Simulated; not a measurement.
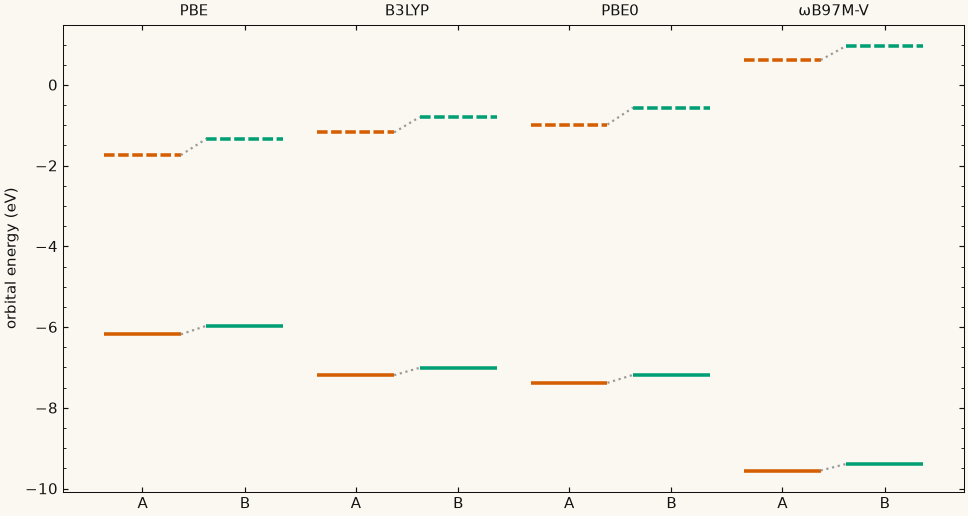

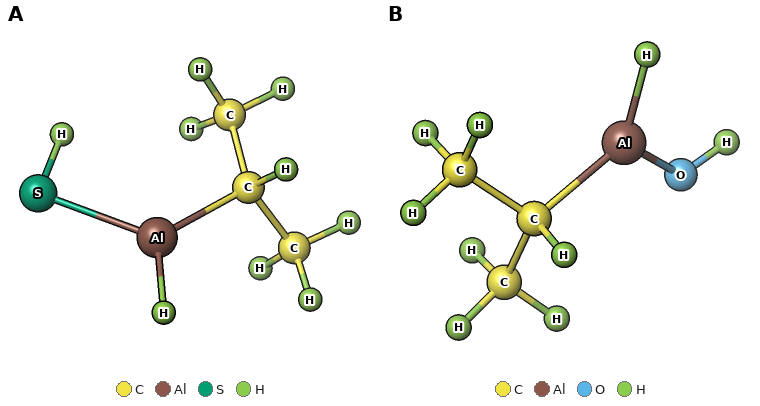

One change: A, C₃H₉AlS (SMILES C[CH](C)[AlH][SH]), becomes B, C₃H₉AlO (SMILES C[CH](C)[AlH][OH]). SH on Al is replaced by OH. HOMO (solid) and LUMO (dashed) computed in def2-TZVPP at PBE0-D4/def2-TZVP geometries, both minima by their frequencies, gas phase. Empty levels above zero depend strongly on the basis.

**What does the change do to HOMO and LUMO?**

PBE: the HOMO rises by 0.21 eV, the LUMO rises by 0.41 eV, and the separation goes from 4.44 to 4.63 eV. B3LYP: the HOMO rises by 0.18 eV, the LUMO rises by 0.38 eV, and the separation goes from 6.01 to 6.21 eV. PBE0: the HOMO rises by 0.20 eV, the LUMO rises by 0.42 eV, and the separation goes from 6.40 to 6.62 eV. ωB97M-V: the HOMO rises by 0.16 eV, the LUMO rises by 0.35 eV, and the separation goes from 10.17 to 10.36 eV.

**Do the functionals agree on the effect?**

They agree on the direction for both levels; the HOMO shift lies between 0.16 and 0.21 eV and the LUMO shift between 0.35 and 0.42 eV, while the separations themselves differ by up to 5.7 eV between functionals.

Note: one conformer of each flexible molecule.
